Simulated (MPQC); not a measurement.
**One shape, several levels: CH2F2 (difluoromethane)**

Wanted: a comparison of 6 runs (HF/STO-3G, HF/3-21G, HF/def2-SVP, PBE0/def2-SVP, PBE/6-311G**, MP2/3-21G) of CH2F2 (difluoromethane). 

The results are computed with MPQC 2.3.1.

**1. The molecule**

CH2F2: 5 atoms, total charge 0, spin state singlet. SMILES: `FCF`. The coordinates come from a PBE0-D4/def2-TZVP relaxation.

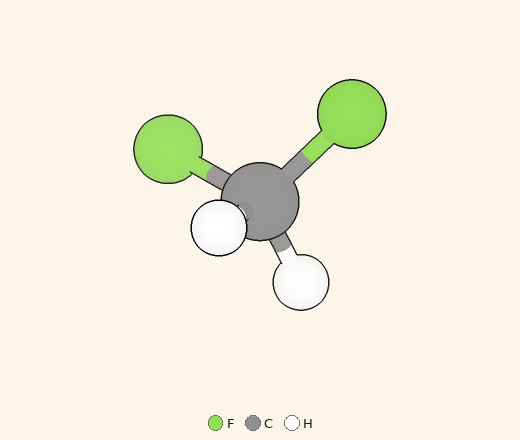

Viewed from a chosen angle; fluorine green, carbon grey, hydrogen white.

**2. Energy and forces at HF/STO-3G (run 1)**

mol.in reads:

```
molecule<Molecule>: (
   symmetry = c1
   unit = angstrom
   { atoms geometry } = {
      F  [ -1.073300       0.191200       0.698300 ]
      C  [ 0.010100      -0.016900      -0.082300 ]
      F  [ 1.090500      -0.179200       0.713200 ]
      H  [ -0.142700      -0.932900      -0.659500 ]
      H  [ 0.165300       0.864200      -0.711100 ]
   }
)
basis<GaussianBasisSet>: (
   name = "STO-3G"
   molecule = $:molecule
   basisdir = "."
   puream = yes
)
mpqc: (
   checkpoint = no
   savestate = no
   restart = no
   do_energy = yes
   do_gradient = yes
   optimize = no
   mole<CLHF>: (
      molecule = $:molecule
      basis = $:basis
      total_charge = 0
      memory = 1000000000
      print_evals = yes
      print_npa = yes
      maxiter = 120
      value_accuracy = 1e-08
      guess_wavefunction<ExtendedHuckelWfn>: (
         molecule = $:molecule
         total_charge = 0
         multiplicity = 1
         basis<GaussianBasisSet>: (
            name = "STO-3G"
            molecule = $:molecule
         )
      )
   )
)
```

The basis set STO-3G is read from a file made from the Basis Set Exchange's data (not shown).

Started as:

```console
$ mpqc mol.in > mol.out
```

Log:

```text
MPQC: Massively Parallel Quantum Chemistry
[...]
  CLSCF::init: total charge = 0
[...]
  nbasis = 17
[...]
  iter     1 energy = -232.6998967416 delta = 5.28701e-01
[...]
  LUMO is    14   A =   0.592150
  total scf energy = -234.6246014337
[...]
Value of the MolecularEnergy: -234.6246014337
  Gradient of the MolecularEnergy:
      1    0.0288657862
      2   -0.0055211802
      3   -0.0201112272
      4   -0.0000457520
      5    0.0001038191
      6    0.0067154109
      7   -0.0287803676
      8    0.0043486978
      9   -0.0205104224
     10    0.0011543868
     11    0.0073938682
     12    0.0167822481
[...]
      symmetry = c1
[...]
```

Run time: 0.14 s. Hardware: 1 thread of Arm Neoverse V1, shared host.

**3. Energy and gradient at HF/3-21G (run 2)**

run.in reads:

```
% CH2F2
molecule<Molecule>: (
  symmetry = c1
  unit = bohr
  { atoms geometry } = {
    F  [ -2.02824305     0.36131564     1.31959575 ]
    C  [ 0.01908623    -0.03193637    -0.15552446 ]
    F  [ 2.06074634    -0.33863892     1.34775267 ]
    H  [ -0.26966392    -1.76292550    -1.24627438 ]
    H  [ 0.31237173     1.63310132    -1.34378425 ]
  }
)
basis<GaussianBasisSet>: (
  name = "3-21G"
  molecule = $:molecule
  basisdir = "."
  puream = yes
)
mpqc: (
  checkpoint = no
  savestate = no
  restart = no
  do_energy = yes
  do_gradient = yes
  optimize = no
  mole<CLHF>: (
    molecule = $:molecule
    basis = $:basis
    total_charge = 0
    memory = 1000000000
    print_evals = yes
    print_npa = yes
    maxiter = 120
    value_accuracy = 1e-08
    guess_wavefunction<CLHF>: (
      molecule = $:molecule
      total_charge = 0
      memory = 1000000000
      value_accuracy = 1e-3
      basis<GaussianBasisSet>: (
        name = "STO-3G"
        molecule = $:molecule
      )
    )
  )
)
```

The basis set 3-21G is read from a file made from the Basis Set Exchange's data (not shown).

Started as:

```console
$ mpqc run.in > run.out
```

Log:

```text
MPQC: Massively Parallel Quantum Chemistry
[...]
      CLSCF::init: total charge = 0
[...]
      nbasis = 17
[...]
      iter     1 energy = -233.7235072856 delta = 5.25698e-01
[...]
  LUMO is    14   A =   0.271499
  total scf energy = -236.6076765018
[...]
Value of the MolecularEnergy: -236.6076765018
  Gradient of the MolecularEnergy:
      1    0.0173447760
      2   -0.0032738533
      3   -0.0106179525
      4   -0.0000843073
      5    0.0007974721
      6    0.0298305722
      7   -0.0172985067
      8    0.0026581316
      9   -0.0108598025
     10   -0.0022710697
     11   -0.0134458432
     12   -0.0037761783
[...]
      symmetry = c1
[...]
```

Run time: 0.38 s. Hardware: 1 thread of Arm Neoverse V1, shared host.

Runs 3 to 5 aren't shown in full; the table further down has their settings and results.

**4. Energy and forces at MP2/3-21G (run 6)**

run.in reads:

```
% CH2F2
molecule<Molecule>: (
   symmetry = c1
   unit = angstrom
   { atoms geometry } = {
      F  [ -1.073300       0.191200       0.698300 ]
      C  [ 0.010100      -0.016900      -0.082300 ]
      F  [ 1.090500      -0.179200       0.713200 ]
      H  [ -0.142700      -0.932900      -0.659500 ]
      H  [ 0.165300       0.864200      -0.711100 ]
   }
)
basis<GaussianBasisSet>: (
   name = "3-21G"
   molecule = $:molecule
   basisdir = "."
   puream = yes
)
mpqc: (
   checkpoint = no
   savestate = no
   restart = no
   do_energy = yes
   do_gradient = yes
   optimize = no
   mole<MBPT2>: (
      molecule = $:molecule
      basis = $:basis
      memory = 1000000000
      method = mp
      nfzc = 3
      reference<CLHF>: (
         molecule = $:molecule
         basis = $:basis
         total_charge = 0
         memory = 1000000000
         print_evals = yes
         maxiter = 120
         value_accuracy = 1e-08
         guess_wavefunction<CLHF>: (
            molecule = $:molecule
            total_charge = 0
            memory = 1000000000
            value_accuracy = 1e-3
            basis<GaussianBasisSet>: (
               name = "STO-3G"
               molecule = $:molecule
            )
         )
      )
   )
)
```

The basis set 3-21G is read from a file made from the Basis Set Exchange's data (not shown).

Started as:

```console
$ mpqc run.in > run.out
```

Log:

```text
MPQC: Massively Parallel Quantum Chemistry
[...]
      CLSCF::init: total charge = 0
[...]
      nbasis = 17
[...]
      iter     1 energy = -233.7235073949 delta = 5.25698e-01
[...]
  LUMO is    14   A =   0.271500
  total scf energy = -236.6076764984
[...]
  MP2 correlation energy [au]:         -0.321658070737
  MP2 energy [au]:                   -236.929334569131
[...]
Value of the MolecularEnergy: -236.9293345691
  Gradient of the MolecularEnergy:
      1    0.0376260351
      2   -0.0070822649
      3   -0.0221905612
      4   -0.0000956012
      5    0.0009919206
      6    0.0364565500
      7   -0.0375348997
      8    0.0057854468
      9   -0.0227110368
     10   -0.0007068620
     11   -0.0039782014
     12    0.0043582244
[...]
        symmetry = c1
[...]
```

Wall time 0.91 s (1 thread of Arm Neoverse V1, shared host).

**5. All runs side by side**

| run | level | starting guess | integration grid | energy (Eh) | HOMO energy (eV) | LUMO energy (eV) | HOMO–LUMO gap (eV) | wall time |
| --- | --- | --- | --- | --- | --- | --- | --- | --- |
| 1 | HF/STO-3G | huckel STO-3G | – | -234.624601 | -11.10 | 16.11 | 27.21 | 0.14 s |
| 2 | HF/3-21G | STO-3G | – | -236.607677 | -14.18 | 7.39 | 21.57 | 0.38 s |
| 3 | HF/def2-SVP | STO-3G | – | -237.710673 | -14.55 | 5.15 | 19.69 | 2 s |
| 4 | PBE0/def2-SVP | huckel STO-3G | xfine | -238.561507 | -9.65 | 2.31 | 11.96 | 19 s |
| 5 | PBE/6-311G** | huckel STO-3G | xfine | -238.809008 | -7.77 | 0.95 | 8.72 | 31 s |
| 6 | MP2/3-21G | STO-3G | – | -236.929335 | -14.18 | 7.39 | 21.57 | 0.91 s |

**6. Summary of results**

| quantity | value |
| --- | --- |
| run 6: total energy | -236.92933 Eh |
| run 6: HOMO energy (Hartree–Fock orbitals) | -14.18 eV |
| run 6: LUMO energy (Hartree–Fock orbitals) | 7.39 eV |
| run 6: HOMO–LUMO gap (Hartree–Fock orbitals) | 21.57 eV |
| run 6: correlation energy (3 core orbitals frozen) | -321.7 mEh |
| run 6: largest force on an atom | 2.276 eV/Å |

Over runs 1, 2, 3, 4, 5 the HOMO–LUMO gap runs from 8.72 eV (PBE/6-311G**) to 27.21 eV (HF/STO-3G). The two ends differ in method and basis. Totals of different functionals can't be ranked against each other. In run 1 the basis is minimal, so the values are rough. All runs together took 53 s, the longest 31 s.
